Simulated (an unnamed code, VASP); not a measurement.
# MoP2SeS (2H-MoSSe under blue phosphorene, AC) in two plane-wave programs

One calculation is typed for both programs; each brings its own data sets. How far apart do they land? Valence electrons are named where the data sets of a main pair hold unlike numbers.

Program: the unnamed code. Level of theory: plane waves, with VASP 6.6.1 beside it; band structure at LDA. Results are calculated unless marked as measured.

### 1. Starting point

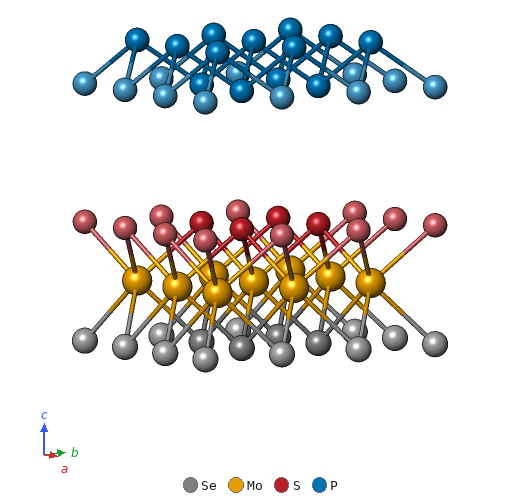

The cell as given, from the side, with the c axis up (selenium grey, molybdenum orange, sulfur red, phosphorus blue). 2×2×1 cells are drawn. Some periodic images of atoms are drawn too.

The cell holds 5 atoms: 1 Se, 1 Mo, 1 S and 2 P. Cell: a = 3.195 Å, b = 3.195 Å, c = 25.733 Å, α = 90.0°, β = 90.0°, γ = 120.0°. Vacuum lies along c.

As a file:

```cif
data_structure
_symmetry_space_group_name_H-M 'P 1'
_symmetry_Int_Tables_number 1
_cell_length_a 3.1947
_cell_length_b 3.1947
_cell_length_c 25.7331
_cell_angle_alpha 90.000
_cell_angle_beta 90.000
_cell_angle_gamma 120.000
_cell_volume 227.44
loop_
_atom_site_label
_atom_site_type_symbol
_atom_site_fract_x
_atom_site_fract_y
_atom_site_fract_z
_atom_site_occupancy
Se1 Se 0.33333 0.66667 0.34525 1
Mo2 Mo 0.00000 0.00000 0.41085 1
S3 S 0.33333 0.66667 0.46987 1
P4 P 0.33333 0.66667 0.61474 1
P5 P 0.00000 0.00000 0.66298 1
```

### 2. VASP: band structure, LDA

Levels along a path test the potential and the projectors away from the mesh points.

Lines of VASP's logs that name or quote its potential files are left out.

Input file INCAR:

```
SYSTEM = MoP2SeS
PREC = Normal
ENCUT = 340
EDIFF = 1E-06
NELM = 120
ISMEAR = -1
SIGMA = 0.05
LREAL = .FALSE.
ALGO = Fast
GGA = CA
NBANDS = 29
LASPH = .TRUE.
LORBIT = 11
LWAVE = .FALSE.
LCHARG = .TRUE.
IDIPOL = 3
LDIPOL = .TRUE.
DIPOL = 0.5 0.5 0.501
LVHAR = .TRUE.
LVACPOTAV = .TRUE.
LELF = .TRUE.
NEDOS = 1500
```

Input file POSCAR:

```
MoP2SeS
1.0
    3.1946732634      0.0000000000      0.0000000000
   -1.5973366317      2.7666682029      0.0000000000
    0.0000000000      0.0000000000     25.7330713782
Se Mo S P
1 1 1 2
Direct
    0.3333333333      0.6666666667      0.3452473363
    0.0000000000      0.0000000000      0.4108525629
    0.3333333333      0.6666666667      0.4698728894
    0.3333333333      0.6666666667      0.6147388540
    0.0000000000      0.0000000000      0.6629785953
```

Input file KPOINTS:

```
Automatic mesh
0
Gamma
12 12 1
0 0 0
```

Input file KPOINTS_OPT:

```
Line mode
14
Line-mode
Reciprocal
  0.00000000   0.00000000   0.00000000 GAMMA
  0.50000000   0.00000000   0.00000000 M

  0.50000000   0.00000000   0.00000000 M
  0.33333333   0.33333333   0.00000000 K

  0.33333333   0.33333333   0.00000000 K
  0.00000000   0.00000000   0.00000000 GAMMA
```

Potentials, in the order of the species: Se, Mo, S and P (LDA family, release 64).

Launch:

```
> mpirun -np 2 vasp_std
```

Numbers of over 12 decimals in the logs are rounded to 6 here.

Log:

```text
[banner, memory and clock lines left out]
running    2 mpi-ranks, on    1 nodes
 distrk:  each k-point on    2 cores,    1 groups
 distr:  one band on    1 cores,    2 groups

 POSCAR found type information on POSCAR SeMoS P
 POSCAR found :  4 types and       5 ions
 LDA part: xc-table for (Slater(with rela. corr.)+CA(PZ))
 , standard interpolation
|                                                                             |
|           W    W    AA    RRRRR   N    N  II  N    N   GGGG   !!!           |
|           W    W   A  A   R    R  NN   N  II  NN   N  G    G  !!!           |
|           W    W  A    A  R    R  N N  N  II  N N  N  G       !!!           |
|           W WW W  AAAAAA  RRRRR   N  N N  II  N  N N  G  GGG   !            |
|           WW  WW  A    A  R   R   N   NN  II  N   NN  G    G                |
|           W    W  A    A  R    R  N    N  II  N    N   GGGG   !!!           |
|                                                                             |
|     The number of bands has been changed from the values supplied in        |
|     The orbitals not found in the WAVECAR file will be initialized with     |
|     random numbers, which is usually adequate. For correlated               |
|     calculations, however, you should redo the groundstate calculation.     |
|     I found NBANDS = 29. Now, NBANDS = 30.                                  |
|                                                                             |

 POSCAR, INCAR and KPOINTS ok, starting setup
 FFT: planning ... GRIDC
 FFT: planning ... GRID_SOFT
 FFT: planning ... GRID
 WAVECAR not read
 entering main loop
       N       E                     dE             d eps       ncg     rms          rms(c)
DAV:   1     0.127292051848E+03    0.12729E+03   -0.80229E+03  1140   0.519E+02
DAV:   2    -0.233781482460E+02   -0.15067E+03   -0.14054E+03  1610   0.135E+02
DAV:   3    -0.364780564989E+02   -0.13100E+02   -0.12901E+02  1410   0.418E+01
DAV:   4    -0.367692527968E+02   -0.29120E+00   -0.29089E+00  1532   0.731E+00
DAV:   5    -0.367775975895E+02   -0.83448E-02   -0.83444E-02  1608   0.114E+00    0.247E+01
RMM:   6    -0.357134313142E+02    0.10642E+01   -0.24942E+00  1314   0.493E+00    0.943E+00
RMM:   7    -0.355348610005E+02    0.17857E+00   -0.83858E-01  1325   0.297E+00    0.675E+00
RMM:   8    -0.353353976297E+02    0.19946E+00   -0.47612E-01  1375   0.238E+00    0.127E+00
RMM:   9    -0.353222262248E+02    0.13171E-01   -0.42075E-02  1486   0.958E-01    0.312E-01
RMM:  10    -0.353208039506E+02    0.14223E-02   -0.58391E-03  1453   0.332E-01    0.224E-01
RMM:  11    -0.353208002450E+02    0.37056E-05   -0.13199E-03  1500   0.146E-01    0.791E-02
RMM:  12    -0.353209168544E+02   -0.11661E-03   -0.29819E-04  1546   0.718E-02    0.264E-02
RMM:  13    -0.353210711331E+02   -0.15428E-03   -0.12605E-04  1502   0.379E-02    0.168E-02
RMM:  14    -0.353211621156E+02   -0.90983E-04   -0.29230E-05  1532   0.195E-02    0.772E-03
RMM:  15    -0.353212878465E+02   -0.12573E-03   -0.30778E-05  1440   0.139E-02    0.119E-02
RMM:  16    -0.353213225889E+02   -0.34742E-04   -0.45574E-06  1375   0.690E-03    0.365E-03
RMM:  17    -0.353213500229E+02   -0.27434E-04   -0.31907E-06  1324   0.462E-03    0.191E-03
RMM:  18    -0.353213685709E+02   -0.18548E-04   -0.10672E-06  1223   0.279E-03    0.162E-03
RMM:  19    -0.353213768981E+02   -0.83272E-05   -0.39942E-07  1162   0.175E-03    0.906E-04
RMM:  20    -0.353213831376E+02   -0.62395E-05   -0.18569E-07  1079   0.121E-03    0.499E-04
RMM:  21    -0.353213854904E+02   -0.23528E-05   -0.67207E-08   960   0.899E-04    0.470E-04
RMM:  22    -0.353213862125E+02   -0.72208E-06   -0.11755E-08   813   0.667E-04
|                                                                             |
|           W    W    AA    RRRRR   N    N  II  N    N   GGGG   !!!           |
|           W    W   A  A   R    R  NN   N  II  NN   N  G    G  !!!           |
|           W    W  A    A  R    R  N N  N  II  N N  N  G       !!!           |
|           W WW W  AAAAAA  RRRRR   N  N N  II  N  N N  G  GGG   !            |
|           WW  WW  A    A  R   R   N   NN  II  N   NN  G    G                |
|           W    W  A    A  R    R  N    N  II  N    N   GGGG   !!!           |
|                                                                             |
|     Did not find any points to average over, which means that no vacuum     |
|     field-free region was found. Please increase the size of  your cell     |
|     in the dimension of the dipole correction to obtain accurate            |
|     workfunction values.                                                    |
|                                                                             |

   1 F= -.35321386E+02 E0= -.35321386E+02  d E =-.466448E-07
 Start KPOINTS_OPT (optional k-point list driver)
k-point batch [1-19\42]
       N       E                     dE             ncg
DAV:   1    -0.420763226979E+03   -0.98084E+04     1140
DAV:   2    -0.315218438006E+04   -0.27314E+04     1558
DAV:   3    -0.340850562615E+04   -0.25632E+03     1404
DAV:   4    -0.341382938481E+04   -0.53238E+01     1488
DAV:   5    -0.341395473417E+04   -0.12535E+00     1564
DAV:   6    -0.341395756186E+04   -0.28277E-02     1552
DAV:   7    -0.341395766903E+04   -0.10717E-03     1578
DAV:   8    -0.341395767362E+04   -0.45875E-05     1352
DAV:   9    -0.341395767382E+04   -0.20358E-06      978
[...]
k-point batch [39-42\42]
       N       E                     dE             ncg
DAV:   1     0.109219826501E+05   -0.19283E+03      240
DAV:   2     0.103538208813E+05   -0.56816E+03      310
DAV:   3     0.102969508884E+05   -0.56870E+02      320
DAV:   4     0.102956981314E+05   -0.12528E+01      320
DAV:   5     0.102956673542E+05   -0.30777E-01      376
DAV:   6     0.102956670891E+05   -0.26515E-03      312
DAV:   7     0.102956670714E+05   -0.17651E-04      384
DAV:   8     0.102956670711E+05   -0.27456E-06      280
```

OUTCAR, selected parts (step 2):

```text
ion  position               nearest neighbor table
   1  0.333  0.667  0.345-   2 2.50   2 2.50   2 2.50
   2  0.000  0.000  0.411-   3 2.39   3 2.39   3 2.39   1 2.50   1 2.50   1 2.50
   3  0.333  0.667  0.470-   2 2.39   2 2.39   2 2.39
   4  0.333  0.667  0.615-   5 2.22   5 2.22   5 2.22
   5  0.000  0.000  0.663-   4 2.22   4 2.22   4 2.22

  LATTYP: Found a hexagonal cell.
 ALAT       =     3.1946732634
 C/A-ratio  =     8.0549931891

 Subroutine GETGRP returns: Found  6 space group operations
 (whereof  6 operations were pure point group operations)

The static configuration has the point symmetry C_3v.

 Found     19 irreducible k-points:

   k-points           NKPTS =     19   k-points in BZ     NKDIM =     19   number of bands    NBANDS=     30

   dimension x,y,z NGX =    14 NGY =   14 NGZ =  120
   dimension x,y,z NGXF=    28 NGYF=   28 NGZF=  240

   ENCUT  =  340.0 eV  24.99 Ry    5.00 a.u.   4.80  4.80 38.69*2*pi/ulx,y,z

   NELECT =      28.0000    total number of electrons

 k-points in reciprocal lattice and weights: Automatic mesh
   0.00000000  0.00000000  0.00000000       0.007
   0.08333333  0.00000000  0.00000000       0.042
   0.16666667  0.00000000  0.00000000       0.042
   0.25000000  0.00000000  0.00000000       0.042
   0.33333333 -0.00000000  0.00000000       0.042
   0.41666667  0.00000000  0.00000000       0.042
   0.50000000  0.00000000  0.00000000       0.021
   0.08333333  0.08333333  0.00000000       0.042
   0.16666667  0.08333333  0.00000000       0.083
[...]
0.33333333  0.25000000  0.00000000       0.083
   0.33333333  0.33333333  0.00000000       0.014

 dipolmoment           0.000000      0.000000      0.028117 electrons x Angstroem

 average (electrostatic) potential at core
       1 -65.4505       2 -44.7228       3 -92.9214       4 -90.6107       5 -90.6078

 E-fermi :  -0.4453

 k-point     1 :       0.0000    0.0000    0.0000
  band No.  band energies     occupation
    ...
     10      -2.5004      2.00000
     11      -2.2750      2.00000
     12      -1.4438      2.00000
     13      -1.4437      2.00000
     14      -1.1930      2.00000
     15       1.6827      0.00000
     16       1.6827      0.00000
     17       2.0534      0.00000
     18       2.0534      0.00000
     19       2.6059      0.00000
    ...

 k-point     2 :       0.0833    0.0000    0.0000
  band No.  band energies     occupation
    ...
     10      -2.4578      2.00000
     11      -2.3846      2.00000
     12      -2.1873      2.00000
     13      -1.7223      2.00000
     14      -1.2135      2.00000
     15       1.4820      0.00000
     16       1.6215      0.00000
     17       1.7718      0.00000
     18       1.9833      0.00000
     19       2.3033      0.00000
    ...

 k-point     3 :       0.1667    0.0000    0.0000
  band No.  band energies     occupation
    ...
     10      -2.8913      2.00000
     11      -2.4842      2.00000
     12      -2.3124      2.00000
     13      -2.0629      2.00000
     14      -1.3702      2.00000
     15       0.9087      0.00000
     16       1.3620      0.00000
     17       1.5161      0.00000
     18       1.5873      0.00000
     19       2.2692      0.00000
    ...

  Total       -0.0920535     -0.0920535     -0.0824398      0.0000000      0.0000000      0.0000000
  in kB       -0.6484489     -0.6484489     -0.5807276      0.0000000      0.0000000      0.0000000
  external PRESSURE =      -0.6258752 kB  Pullay stress =       0.0000000 kB

  energy-cutoff  :      340.00
  volume of cell :      227.44
      direct lattice vectors                 reciprocal lattice vectors
     3.194673263  0.000000000  0.000000000     0.313021056  0.180722791  0.000000000
    -1.597336632  2.766668203  0.000000000     0.000000000  0.361445582  0.000000000
     0.000000000  0.000000000 25.733071378     0.000000000  0.000000000  0.038860499

 POSITION                                       TOTAL-FORCE (eV/Angst)
 -----------------------------------------------------------------------------------
     -0.00000      1.84445      8.88427         0.000000     -0.000000     -0.008896
      0.00000      0.00000     10.57250         0.000000      0.000000      0.011955
     -0.00000      1.84445     12.09127         0.000000      0.000000     -0.005226
     -0.00000      1.84445     15.81912         0.000000      0.000000      0.001316
      0.00000      0.00000     17.06048        -0.000000      0.000000      0.000851
 -----------------------------------------------------------------------------------
    total drift:                                0.000027      0.000028     -0.000829

  FREE ENERGIE OF THE ION-ELECTRON SYSTEM (eV)
  ---------------------------------------------------
  free  energy   TOTEN  =       -35.3213862125 eV

  energy  without entropy=      -35.3213861658  energy(sigma->0) =      -35.32138619

 vacuum level on the upper side and lower side of the slab         4.803         4.228

 total charge
# of ion       s       p       d       tot
------------------------------------------
    1        1.484   2.346   0.068   3.898
    2        0.419   0.594   4.464   5.477
    3        1.361   2.332   0.000   3.693
    4        1.098   1.382   0.000   2.480
    5        1.097   1.384   0.000   2.481
--------------------------------------------------
tot          5.458   8.037   4.532  18.028

[... 3 further parts left out ...]
```

This run has no spin polarisation, so a moment on Mo, if there is one, isn't seen. The data set Mo keeps the semicore shell frozen, which is cheaper and a little less accurate.

(Part 1 of 2 ends here.)

[Lines on the potential files, build, host, timing and source positions are cut from VASP's logs without a mark.]

[Logs are printed without paths, hosts, clocks, repeated set-up lines and the standing remarks that a program may print on its own settings, such as how far it seeks lower states.]

[Hosts, paths, dates, database ids (printed as entryN), source tags and the programs' standing remarks are cut or masked in the printed files.]
